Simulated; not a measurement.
# Calculations on AlSiH5O2

**1. Relaxation**

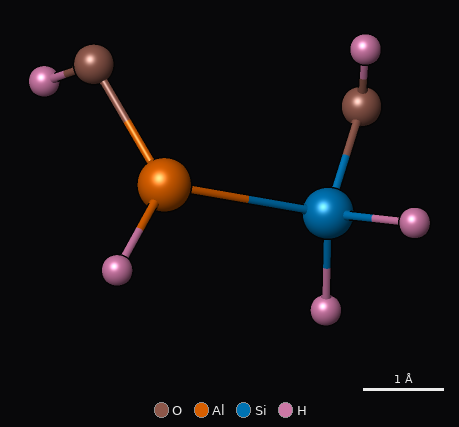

This is the input geometry for a relaxation of AlSiH₅O₂. Style: ball-and-stick. Shown at a tilt.

The run was meant to prepare an end point of a later path (hydrogen shift) calculation, from a guessed geometry; whether the relaxed structure still is that end point isn't judged here.

These are results of RKS PBE0-D4/6-31G* in the program, not measurements.

Input
```yaml
crystal:
  periodic: [false, false, false]
  atoms:
    - { symbol: O, position_ang: [-0.6037, 2.1042, -0.8301] }
    - { symbol: Al, position_ang: [-0.2137, 1.1166, 0.6095] }
    - { symbol: Si, position_ang: [0.3064, -1.1556, 0.3003] }
    - { symbol: O, position_ang: [0.3108, -1.5503, -1.3543] }
    - { symbol: H, position_ang: [-1.6311, 2.0385, -0.9458] }
    - { symbol: H, position_ang: [-0.2019, 1.7765, 2.0715] }
    - { symbol: H, position_ang: [1.7339, -1.3973, 0.8008] }
    - { symbol: H, position_ang: [-0.5648, -1.971, 1.0711] }
    - { symbol: H, position_ang: [0.9526, -1.0079, -1.7403] }
basis:
  gaussian: { orbitals: "6-31G*" }
hamiltonian:
  xc: pbe0
  dispersion: d4
relax:
  f_tol: 0.02
  max_steps: 50
```

Command:
```bash
dft run input.yaml --threads 1 --pin off --max-ram 2048MiB --backend cpu --events-out ev --progress --plain --runs-dir out
```

### Predict the outcome.

Over 9 geometry steps the energy falls by 64.1 kJ/mol. Largest force component: 2.7 eV/Å at the start, 0.0067 eV/Å at the end. O1 moves most after the best rigid fit: 0.58 Å. Largest moves by element: O 0.58 Å, H 0.56 Å, Al 0.19 Å, Si 0.07 Å. Near-neighbour distances that change, for instance: Al2–Si3 2.351 → 2.470 Å, O1–H5 1.036 → 0.962 Å, O1–Al2 1.789 → 1.716 Å, Si3–H8 1.421 → 1.492 Å. Among the angles between lasting bonds that change: Al2–O1–H5 105.7° → 120.5°, Si3–O4–H9 105.8° → 115.1°, O4–Si3–H8 113.3° → 104.4°. Among other motions, groups turn about O1–Al2 by about 85°.

History of the run:

```tsv
step	E − E(0), kJ/mol	largest force component, eV/Å
0	0.00	2.6950
1	-32.60	1.8192
2	-42.15	1.0101
3	-43.23	2.1033
4	-62.42	0.2506
5	-63.67	0.0449
6	-63.91	0.0545
7	-64.03	0.0803
8	-64.10	0.0284
9	-64.12	0.0067
```

The structure at the end:

```xyz
9

O    -1.0316    2.1943   -0.4487
Al   -0.2755    1.2233    0.7478
Si    0.3601   -1.1172    0.2823
O     0.2837   -1.5422   -1.3414
H    -1.2600    1.8231   -1.3068
H    -0.0452    1.9603    2.1407
H     1.7120   -1.4244    0.8598
H    -0.5924   -2.0483    0.9553
H     0.9374   -1.1152   -1.9062
```

The end point in the same view:

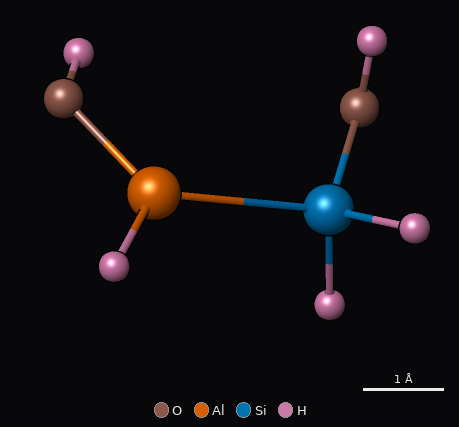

**2. Relaxation**

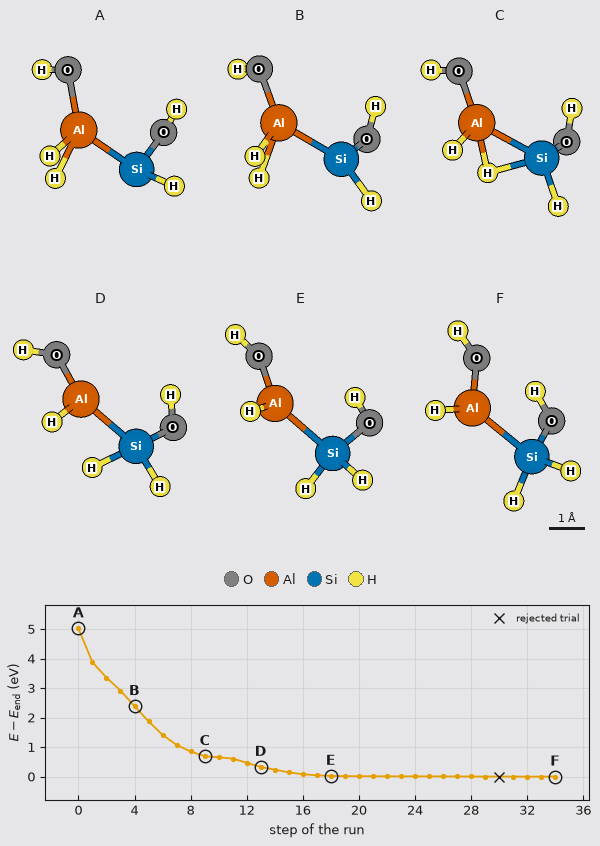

Frames of a relaxation of AlSiH$_{5}$O$_{2}$, marked on the history of the run. The picture is a ball-and-stick view, seen at a tilt.

The run was meant to prepare an end point of a later path (hydrogen shift) calculation, from a guessed geometry; whether the relaxed structure still is that end point isn't judged here.

Level of theory: RKS PBE0-D4/6-31G* in the program.

Input
```yaml
crystal:
  periodic: [false, false, false]
  atoms:
    - { symbol: O, position_ang: [-0.6037, 2.1042, -0.8301] }
    - { symbol: Al, position_ang: [-0.2137, 1.1166, 0.6095] }
    - { symbol: Si, position_ang: [0.3064, -1.1556, 0.3003] }
    - { symbol: O, position_ang: [0.3108, -1.5503, -1.3543] }
    - { symbol: H, position_ang: [-1.6311, 2.0385, -0.9458] }
    - { symbol: H, position_ang: [-0.2019, 1.7765, 2.0715] }
    - { symbol: H, position_ang: [1.7339, -1.3973, 0.8008] }
    - { symbol: H, position_ang: [-0.80754, 0.59928, 1.93288] }
    - { symbol: H, position_ang: [0.9526, -1.0079, -1.7403] }
basis:
  gaussian: { orbitals: "6-31G*" }
hamiltonian:
  xc: pbe0
  dispersion: d4
relax:
  f_tol: 0.02
  max_steps: 50
```

Command:
```bash
dft run input.yaml --threads 1 --pin off --max-ram 2048MiB --backend cpu --events-out ev --progress --plain --runs-dir out
```

Q: What happens along the run?

A: H8 moves most after the best rigid fit: 2.47 Å. Largest moves by element: H 2.47 Å, O 0.48 Å, Si 0.44 Å, Al 0.33 Å. Among the contacts that change: Al2–H8 1.540 → 3.347 Å, Si3–H8 2.643 → 1.495 Å, Al2–Si3 2.351 → 2.440 Å, O1–H5 1.036 → 0.962 Å. New bonds form, among them: Si3–H8 (2.64 → 1.50 Å). Bonds break, among them: Al2–H8 (1.54 → 3.35 Å). Bond angles that change, for instance: Si3–Al2–H6 121.0° → 139.4°, Al2–O1–H5 105.7° → 123.8°, O1–Al2–Si3 118.4° → 100.3°. Among other motions, groups turn about O1–Al2 by about 90°, Si3–O4 by about 60°. Over 33 accepted moves (34 points after the start) the energy falls by 5.022 eV. Largest force component: 4 eV/Å at the start, 0.014 eV/Å at the end. The line search rejected the trial step at point 30 of the run, counted from 0. The forces were under the threshold at step 31 (counted from 0), but the run went on from there. The run took 2.8 min on 1 thread of Intel(R) Xeon(R) Processor @ 2.70GHz, with other jobs on the host, peak memory 0.16 GiB. From step 0 to 4: Si3 moves most (0.53 Å), energy −2.633 eV. From step 4 to 9: H8 moves most (0.96 Å), energy −1.695 eV. From step 9 to 13: H8 moves most (0.61 Å), energy −0.366 eV. From step 13 to 18: H8 moves most (0.80 Å), energy −0.303 eV. From step 18 to 34: H9 moves most (0.70 Å), energy −0.024 eV.

**3. Path**

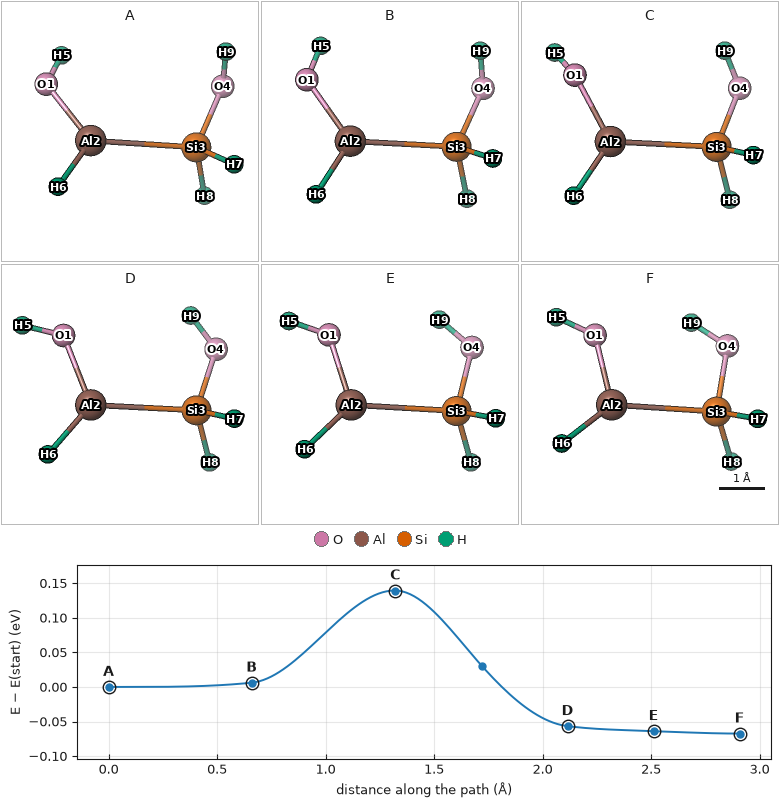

A search for the minimum-energy path of AlSiH5O2 by the nudged elastic band. Images are numbered from 0 (start) to 6 (end). Frames A to F are images 0, 1, 2, 4, 5, 6. Style: ball-and-stick. Shown at a tilt.

Theory: RKS PBE0-D4/6-31G*. Set-up: 5 movable images; climbing image; force threshold 0.03 eV/Å; iteration limit 60; starting path through a guess of the saddle point.

**Describe the mechanism and the energy profile.**

No bond forms or breaks between the ends. Bond angles that change up to the highest image, for instance: Al2–O1–H5 120.5° → 139.1°, O1–Al2–H6 114.3° → 117.6°. The highest point, image 2, lies 0.139 eV above the start and 0.207 eV above the end; the end is at −0.067 eV relative to the start. The band converged in 29 iterations, with a climbing image at the top. At the top, the vibrational analysis gives one imaginary mode (439i cm⁻¹), as a transition state must have.

The run took 9.2 min on 1 thread of Intel(R) Xeon(R) Processor @ 2.70GHz, with other jobs on the host, peak memory 0.17 GiB.
